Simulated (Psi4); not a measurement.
SOF$_{2}$: single-point calculation

The run: single-point calculation of SOF$_{2}$, SMILES O=S(F)F. Method and program: CCSD/def2-SVP, RHF (Psi4 1.11).

The geometry comes from this level: PBE0-D4/def2-TZVP.

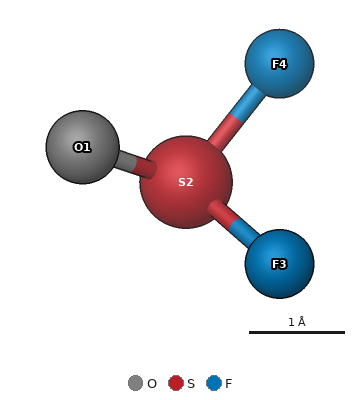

Figure 1. The structure as given in the input (ball-and-stick view, seen at an oblique angle; atoms are numbered from 1 in the order of the input). Bond lengths as drawn: F–S 1.59 Å and O–S 1.42 Å.

Summary

- outcome: converged
- total energy: −671.541025 hartree
- SCF energy: −670.835254 hartree
- MP2 energy: −671.535206 hartree
- CCSD energy: −671.541025 hartree
- correlation energy: −0.705771 hartree
- basis functions: 60
- T1 diagnostic: 0.017
- HOMO of the SCF reference: −13.58 eV
- LUMO of the SCF reference: 3.23 eV
- hardware: 1 thread of Intel Xeon (Sapphire Rapids), 16 GiB of memory available, shared host
- wall time: 8.1 s
- peak memory: 0.22 GiB

Input (input.in)
```
memory 1.6 GB

molecule mol {
  0 1
  O      0.932400     0.066600    -1.017800
  S     -0.151300    -0.426200    -0.245700
  F     -1.124400     0.804200     0.000400
  F      0.343300    -0.444600     1.263100
  units angstrom
  symmetry c1
}

set basis def2-SVP
set scf_type pk
set num_frozen_docc 8
set orbital_optimizer_package ooo

energy("ccsd")
print_variables()
```

Launched with:
```bash
psi4 -n 1 input.in input.out
```

Output
```
Psi4 1.11 release

   => Loading Basis Set <=

    Name: DEF2-SVP
    Role: ORBITAL
    Keyword: BASIS

         ---------------------------------------------------------
                                   SCF
                              RHF Reference
                        1 Threads,   1525 MiB Core
         ---------------------------------------------------------

  ==> Geometry <==

    Molecular point group: c1
    Full point group: C1

    Geometry (in Angstrom), charge = 0, multiplicity = 1:

       Center              X                  Y                   Z               Mass
    ------------   -----------------  -----------------  -----------------  -----------------
         O            0.987811337382     0.133249103097    -1.016279829844    15.994914619570
         S           -0.095888662618    -0.359550896903    -0.244179829844    31.972071174400
         F           -1.068988662618     0.870849103097     0.001920170156    18.998403162730
         F            0.398711337382    -0.377950896903     1.264620170156    18.998403162730

  Running in c1 symmetry.

  Rotational constants: A =      0.28509  B =      0.27837  C =      0.16483 [cm^-1]
  Rotational constants: A =   8546.79326  B =   8345.33365  C =   4941.51750 [MHz]
  Nuclear repulsion =  193.929517133174812

  Charge       = 0
  Multiplicity = 1
  Electrons    = 42
  Nalpha       = 21
  Nbeta        = 21

  ==> Algorithm <==

  SCF Algorithm Type is PK.
  DIIS enabled.
  MOM disabled.
  Fractional occupation disabled.
  Guess Type is SAD.
  Energy threshold   = 1.00e-08
  Density threshold  = 1.00e-08
  Integral threshold = 1.00e-12

  ==> Primary Basis <==

  Basis Set: DEF2-SVP
    Blend: DEF2-SVP
    Number of shells: 26
    Number of basis functions: 60
    Number of Cartesian functions: 64
    Spherical Harmonics?: true
    Max angular momentum: 2

  ==> Integral Setup <==

  Using in-core PK algorithm.
   Calculation information:
      Number of atoms:                   4
      Number of AO shells:              26
      Number of primitives:             54
      Number of atomic orbitals:        64
      Number of basis functions:        60

      Integral cutoff                 1.00e-12
      Number of threads:                 1

  Performing in-core PK
  Using 3350730 doubles for integral storage.
  We computed 58423 shell quartets total.
  Whereas there are 61776 unique shell quartets.

  ==> DiskJK: Disk-Based J/K Matrices <==

    J tasked:                  Yes
    K tasked:                  Yes
    wK tasked:                  No
    Memory [MiB]:             1144
    Schwarz Cutoff:          1E-12

  Minimum eigenvalue in the overlap matrix is 1.3072272043E-02.
  Reciprocal condition number of the overlap matrix is 3.7477266534E-03.
    Using symmetric orthogonalization.

  ==> Pre-Iterations <==

  SCF Guess: Superposition of Atomic Densities via on-the-fly atomic UHF (no occupation information).

   -------------------------
    Irrep   Nso     Nmo
   -------------------------
     A         60      60
   -------------------------
    Total      60      60
   -------------------------

  ==> Iterations <==

                        Total Energy        Delta E     RMS |[F,P]|

   @RHF iter SAD:  -670.64261535933474   -6.70643e+02   0.00000e+00
   @RHF iter   1:  -670.68686160971311   -6.70687e+02   1.01009e-02 ADIIS+DIIS
   @RHF iter   2:  -670.76786542186892   -8.10038e-02   7.09565e-03 EDIIS+DIIS
   @RHF iter   3:  -670.83389035488096   -6.60249e-02   8.98398e-04 EDIIS+DIIS
   @RHF iter   4:  -670.83506460462797   -1.17425e-03   3.02082e-04 ADIIS+DIIS
   @RHF iter   5:  -670.83523014353034   -1.65539e-04   9.28972e-05 ADIIS+DIIS
   @RHF iter   6:  -670.83525015144392   -2.00079e-05   2.71096e-05 DIIS
   @RHF iter   7:  -670.83525363962667   -3.48818e-06   1.04847e-05 DIIS
   @RHF iter   8:  -670.83525422860930   -5.88983e-07   3.67225e-06 DIIS
   @RHF iter   9:  -670.83525426588585   -3.72765e-08   1.94916e-06 DIIS
   @RHF iter  10:  -670.83525427741858   -1.15327e-08   5.95323e-07 DIIS
   @RHF iter  11:  -670.83525427828340   -8.64816e-10   2.74445e-07 DIIS
   @RHF iter  12:  -670.83525427856796   -2.84558e-10   7.93652e-08 DIIS
   @RHF iter  13:  -670.83525427860491   -3.69482e-11   2.95931e-08 DIIS
   @RHF iter  14:  -670.83525427861184   -6.93490e-12   7.47177e-09 Converged
  Energy and wave function converged.

  ==> Post-Iterations <==

    Orbital Energies [Eh]
    ---------------------

    Doubly Occupied:

       1A    -92.219480     2A    -26.355310     3A    -26.355241
       4A    -20.601282     5A     -9.228384     6A     -6.915604
       7A     -6.915309     8A     -6.911257     9A     -1.694623
      10A     -1.628813    11A     -1.447666    12A     -0.979488
      13A     -0.820254    14A     -0.797623    15A     -0.770479
      16A     -0.721883    17A     -0.705100    18A     -0.685351
      19A     -0.609085    20A     -0.559856    21A     -0.498924

    Virtual:

      22A      0.118737    23A      0.173413    24A      0.291309
      25A      0.452602    26A      0.744091    27A      0.746074
      28A      0.796935    29A      0.838344    30A      0.869983
      31A      0.919419    32A      1.060529    33A      1.077341
      34A      1.241768    35A      1.245982    36A      1.391240
      37A      1.407348    38A      1.432436    39A      1.464317
      40A      1.506852    41A      1.563588    42A      1.607103
      43A      1.648907    44A      1.926564    45A      2.160446
      46A      2.936254    47A      2.941314    48A      3.081001
      49A      3.103118    50A      3.370721    51A      3.382022
      52A      3.382311    53A      3.389482    54A      3.391299
      55A      3.486850    56A      3.532985    57A      3.546194
      58A      3.641916    59A      3.855106    60A      3.909112

    Final Occupation by Irrep:
              A
    DOCC [    21 ]
    NA   [    21 ]
    NB   [    21 ]

  @RHF Final Energy:  -670.83525427861184

   => Energetics <=

    Nuclear Repulsion Energy =            193.9295171331748122
    One-Electron Energy =               -1314.6875196821440568
    Two-Electron Energy =                 449.9227482703573173
    Total Energy =                       -670.8352542786119557

Computation Completed

Properties will be evaluated at   0.000000,   0.000000,   0.000000 [a0]

Properties computed using the SCF density matrix

 Multipole Moments:

 ------------------------------------------------------------------------------------
     Multipole            Electronic (a.u.)      Nuclear  (a.u.)        Total (a.u.)
 ------------------------------------------------------------------------------------

 L = 1.  Multiply by 2.5417464519 to convert [e a0] to [Debye]
 Dipole X            :         -1.2141797            0.6345250           -0.5796547
 Dipole Y            :         -0.2417480           -0.4738255           -0.7155735
 Dipole Z            :          1.1719436           -1.2061231           -0.0341795
 Magnitude           :                                                    0.9215277

 ------------------------------------------------------------------------------------

	total time  =          1 seconds =       0.02 minutes
 MINTS: Wrapper to libmints.

   Calculation information:
      Number of threads:                 1
      Number of atoms:                   4
      Number of AO shells:              26
      Number of SO shells:              26
      Number of primitives:             54
      Number of atomic orbitals:        64
      Number of basis functions:        60

      Number of irreps:                  1
      Integral cutoff                 1.00e-12
      Number of functions per irrep: [  60 ]

 OEINTS: Overlap, kinetic, potential, dipole, and quadrupole integrals
         stored in file 35.

      Computing two-electron integrals...done
      Computed 1591814 non-zero two-electron integrals.
        Stored in file 33.

	Wfn Parameters:
	--------------------
	Wavefunction         = CCSD
	Number of irreps     = 1
	Number of MOs        = 60
	Number of active MOs = 52
	AO-Basis             = NONE
	Semicanonical        = false
	Reference            = RHF
	Print Level          = 1

	IRREP	# MOs	# FZDC	# DOCC	# SOCC	# VIRT	# FZVR
	-----	-----	------	------	------	------	------
	 A	   60	    8	    13	    0	    39	    0
	Transforming integrals...
	IWL integrals will be deleted.
	(OO|OO)...
	Presorting SO-basis two-electron integrals.
	Sorting File: SO Ints (nn|nn) nbuckets = 1
	Constructing frozen core operators
	Starting first half-transformation.
	Sorting half-transformed integrals.
	First half integral transformation complete.
	Starting second half-transformation.
	Two-electron integral transformation complete.
	(OO|OV)...
	Starting second half-transformation.
	Two-electron integral transformation complete.
	(OO|VV)...
	Starting second half-transformation.
	Two-electron integral transformation complete.
	(OV|OO)...
	Starting first half-transformation.
	Sorting half-transformed integrals.
	First half integral transformation complete.
	Starting second half-transformation.
	Two-electron integral transformation complete.
	(OV|OV)...
	Starting second half-transformation.
	Two-electron integral transformation complete.
	(OV|VV)...
	Starting second half-transformation.
	Two-electron integral transformation complete.
	(VV|OO)...
	Starting first half-transformation.
	Sorting half-transformed integrals.
	First half integral transformation complete.
	Starting second half-transformation.
	Two-electron integral transformation complete.
	(VV|OV)...
	Starting second half-transformation.
	Two-electron integral transformation complete.
	(VV|VV)...
	Starting second half-transformation.
	Two-electron integral transformation complete.
	Frozen core energy     =   -720.23187172283770

	Size of irrep 0 of <ab|cd> integrals:      2.313 (MW) /     18.508 (MB)
	Total:                                     2.313 (MW) /     18.508 (MB)

	Size of irrep 0 of <ia|bc> integrals:      0.771 (MW) /      6.169 (MB)
	Total:                                     0.771 (MW) /      6.169 (MB)

	Size of irrep 0 of tijab amplitudes:       0.257 (MW) /      2.056 (MB)
	Total:                                     0.257 (MW) /      2.056 (MB)

	Nuclear Rep. energy          =    193.92951713317481
	SCF energy                   =   -670.83525427861184
	One-electron energy          =   -265.22750923854306
	Two-electron energy          =    120.69460954959118
	Reference energy             =   -670.83525427861480

	total time  =          1 seconds =       0.02 minutes
            **************************
            *                        *
            *        CCENERGY        *
            *                        *
            **************************

    Nuclear Rep. energy (wfn)     =  193.929517133174812
    SCF energy          (wfn)     = -670.835254278611842
    Reference energy    (file100) = -670.835254278614798

    Input parameters:
    -----------------
    Wave function   =     CCSD
    Reference wfn   =     RHF
    Brueckner       =     No
    Memory (Mbytes) =     1600.0
    Maxiter         =     50
    R_Convergence   =     1.0e-07
    E_Convergence   =     1.0e-06
    Restart         =     Yes
    DIIS            =     Yes
    AO Basis        =     NONE
    ABCD            =     NEW
    Cache Level     =     2
    Cache Type      =     LOW
    Print Level     =     1
    Num. of threads =     1
    # Amps to Print =     10
    Print MP2 Amps? =     No
    Analyze T2 Amps =     No
    Print Pair Ener =     No
    Local CC        =     No
    SCS-MP2         =     False
    SCSN-MP2        =     False
    SCS-CCSD        =     False

MP2 correlation energy -0.6999514370945205
                Solving CC Amplitude Equations
                ------------------------------
  Iter             Energy              RMS        T1Diag      D1Diag    New D1Diag    D2Diag
  ----     ---------------------    ---------   ----------  ----------  ----------   --------
     0        -0.699951437094520    0.000e+00    0.000000    0.000000    0.000000    0.143054
     1        -0.682888407695958    8.846e-02    0.013962    0.043945    0.043945    0.140132
     2        -0.700744714257910    3.386e-02    0.012861    0.040119    0.040119    0.150405
     3        -0.706043258511370    1.415e-02    0.015619    0.049601    0.049601    0.155528
     4        -0.705743596372797    3.651e-03    0.016256    0.051744    0.051744    0.156502
     5        -0.705749176449445    1.865e-03    0.016607    0.053035    0.053035    0.156838
     6        -0.705787731627103    5.232e-04    0.016711    0.053398    0.053398    0.156865
     7        -0.705774813131096    1.928e-04    0.016728    0.053445    0.053445    0.156829
     8        -0.705769661165608    5.445e-05    0.016730    0.053445    0.053445    0.156818
     9        -0.705771884126854    1.893e-05    0.016731    0.053443    0.053443    0.156817
    10        -0.705771147216994    7.928e-06    0.016731    0.053439    0.053439    0.156816
    11        -0.705771220200571    2.506e-06    0.016730    0.053437    0.053437    0.156816
    12        -0.705771152578004    1.152e-06    0.016730    0.053437    0.053437    0.156816
    13        -0.705771173354821    4.684e-07    0.016730    0.053437    0.053437    0.156816
    14        -0.705771172831262    1.758e-07    0.016730    0.053437    0.053437    0.156816
    15        -0.705771175688454    6.344e-08    0.016730    0.053437    0.053437    0.156816

    Iterations converged.

    Largest TIA Amplitudes:
             11   0        -0.0340369875
              4   0        -0.0322925083
             10   1        -0.0277930136
              6   1         0.0233901728
             12   1         0.0226589807
              9   0        -0.0212573230
             12   2        -0.0194082216
              6   2         0.0166725660
              5   1         0.0151172645
              5   2        -0.0145560209

    Largest TIjAb Amplitudes:
     11  11   0   0        -0.0513561768
     12  12   1   1        -0.0506388513
     12  12   0   0        -0.0391421801
     10  10   2   2        -0.0251979467
     11  11  13  13        -0.0250472588
      4   4   0   0        -0.0239592471
     11  12   0   1         0.0236046309
     12  11   1   0         0.0236046309
     12  12   9   9        -0.0217983331
     10  11   2   0         0.0214747164

    SCF energy       (wfn)                    = -670.835254278611842
    Reference energy (file100)                = -670.835254278614798

    Opposite-spin MP2 correlation energy      =   -0.505347502055378
    Same-spin MP2 correlation energy          =   -0.194603935039142
    Singles MP2 correlation energy            =   -0.000000000000000
    MP2 correlation energy                    =   -0.699951437094520
      * MP2 total energy                      = -671.535205715709367

    Opposite-spin CCSD correlation energy     =   -0.535460599813345
    Same-spin CCSD correlation energy         =   -0.170310575875109
    Singles CCSD correlation energy           =    0.000000000000000
    CCSD correlation energy                   =   -0.705771175688454
      * CCSD total energy                     = -671.541025454303281

  Variable Map:
  ----------------------------------------------------------------------------
  "CC D1 DIAGNOSTIC"                      =>       0.053436521257
  "CC D2 DIAGNOSTIC"                      =>       0.156816137667
  "CC NEW D1 DIAGNOSTIC"                  =>       0.053436521257
  "CC T1 DIAGNOSTIC"                      =>       0.016730440602
  "CCSD CORRELATION ENERGY"               =>      -0.705771175688
  "CCSD DOUBLES ENERGY"                   =>      -0.705771175688
  "CCSD ITERATIONS"                       =>      15.000000000000
  "CCSD OPPOSITE-SPIN CORRELATION ENERGY" =>      -0.535460599813
  "CCSD SAME-SPIN CORRELATION ENERGY"     =>      -0.170310575875
  "CCSD SINGLES ENERGY"                   =>       0.000000000000
  "CCSD TOTAL ENERGY"                     =>    -671.541025454303
  "CURRENT CORRELATION ENERGY"            =>      -0.705771175688
  "CURRENT ENERGY"                        =>    -671.541025454303
  "CURRENT REFERENCE ENERGY"              =>    -670.835254278612
  "HF KINETIC ENERGY"                     =>     670.446617415901
  "HF POTENTIAL ENERGY"                   =>   -1341.281871694513
  "HF TOTAL ENERGY"                       =>    -670.835254278612
  "HF VIRIAL RATIO"                       =>       2.000579668616
  "MP2 CORRELATION ENERGY"                =>      -0.699951437095
  "MP2 DOUBLES ENERGY"                    =>      -0.699951437095
  "MP2 OPPOSITE-SPIN CORRELATION ENERGY"  =>      -0.505347502055
  "MP2 SAME-SPIN CORRELATION ENERGY"      =>      -0.194603935039
  "MP2 SINGLES ENERGY"                    =>      -0.000000000000
  "MP2 TOTAL ENERGY"                      =>    -671.535205715709
  "NUCLEAR REPULSION ENERGY"              =>     193.929517133175
  "ONE-ELECTRON ENERGY"                   =>   -1314.687519682144
  "SCF ITERATION ENERGY"                  =>    -670.835254278612
  "SCF ITERATIONS"                        =>      14.000000000000
  "SCF TOTAL ENERGY"                      =>    -670.835254278612
  "TWO-ELECTRON ENERGY"                   =>     449.922748270357

  Array Variable Map:
  ----------------------------------------------------------------------------
  "CURRENT DIPOLE"                        =>      -0.579654655949 ... -0.034179518068 1 by 3
  "SCF DIPOLE"                            =>      -0.579654655949 ... -0.034179518068 1 by 3
  "SCF TOTAL ENERGIES"                    =>    -670.835254278612 ... -670.835254278612 1 by 1

    Psi4 run time: 0:00:06.90
```

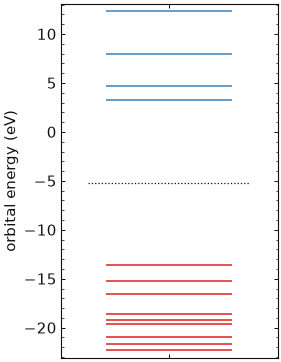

Figure 2. Orbital energies near the frontier (SCF reference); the dotted line parts filled from empty levels, and levels within 0.02 eV of each other stand side by side. Highest filled −13.58 eV, lowest empty 3.23 eV, 16.81 eV apart.
